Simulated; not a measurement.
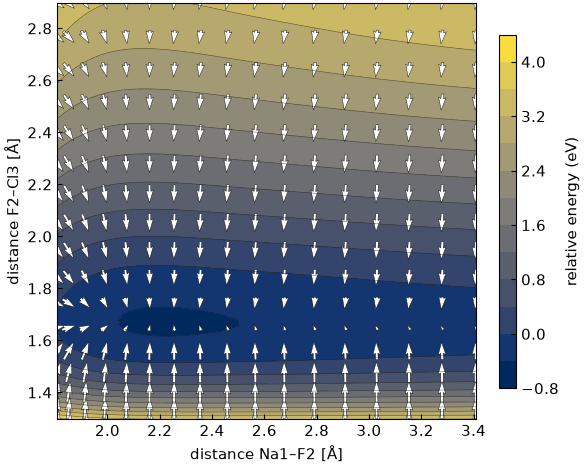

Energy landscape of the system Na⁺ + FCl. First axis: distance Na1–F2. Second axis: distance F2–Cl3. Nothing is relaxed (the angle Na1–F2–Cl3 is fixed at 180 degrees). The grid has 17 × 17 points. Points are written as (first, second). Energies: eV, counted from Na with charge +1 far from the relaxed FCl (each part in its own basis). The reference is spin-restricted, so regions where a bond is pulled apart into radicals lie too high. The calculation used an electronic-structure code, RKS PBE0-D4/def2-SVPD.

The picture shows filled contours, arrows along the force (downhill), their lengths compressed. Between grid points the surface is interpolated. 

> Where are the wells?

The lowest grid point is at (2.255 Å, 1.649 Å), −0.44 eV from Na with charge +1 far from the relaxed FCl (each part in its own basis). No other kind of well shows on this grid. The highest grid point, (1.808 Å, 1.296 Å), lies 4.59 eV above the lowest.

Grid values (eV):

| distance F2–Cl3 ↓, distance Na1–F2 → | 1.808 | 1.915 | 2.072 | 2.255 | 2.458 | 2.676 | 2.909 | 3.153 | 3.408 |
| --- | --- | --- | --- | --- | --- | --- | --- | --- | --- |
| 2.767 | 3.24 | 3.02 | 2.91 | 2.92 | 2.99 | 3.08 | 3.17 | 3.25 | 3.32 |
| 2.517 | 2.60 | 2.38 | 2.26 | 2.27 | 2.33 | 2.41 | 2.50 | 2.57 | 2.64 |
| 2.279 | 1.81 | 1.59 | 1.47 | 1.47 | 1.53 | 1.60 | 1.67 | 1.75 | 1.81 |
| 2.053 | 0.97 | 0.74 | 0.62 | 0.61 | 0.66 | 0.72 | 0.78 | 0.85 | 0.91 |
| 1.842 | 0.24 | 0.01 | −0.13 | −0.14 | −0.10 | −0.05 | 0.01 | 0.06 | 0.12 |
| 1.649 | −0.02 | −0.26 | −0.41 | −0.44 | −0.41 | −0.37 | −0.32 | −0.27 | −0.23 |
| 1.478 | 0.74 | 0.48 | 0.32 | 0.28 | 0.29 | 0.32 | 0.35 | 0.39 | 0.43 |
| 1.340 | 2.93 | 2.67 | 2.48 | 2.42 | 2.42 | 2.43 | 2.45 | 2.48 | 2.50 |

The table holds every second grid line.

The input of one point:

```yaml
crystal:
  periodic: [false, false, false]
  atoms:
    - { symbol: Na, position_ang: [-2.255, 0.0, 0.0] }
    - { symbol: F, position_ang: [0.0, 0.0, 0.0] }
    - { symbol: Cl, position_ang: [1.649, 0.0, 0.0] }
total_charge: 1
basis:
  gaussian: { orbitals: def2-SVPD }
hamiltonian:
  xc: pbe0
  dispersion: d4
output:
  forces: true
```

Each point was launched as `dft run input.yaml --threads 1 --pin off --max-ram 2560MiB --backend cpu --events-out ev --progress --plain --runs-dir out`. The whole map (289 points run) took 14 min on 1 thread of Arm Neoverse V2, with other jobs on the host.
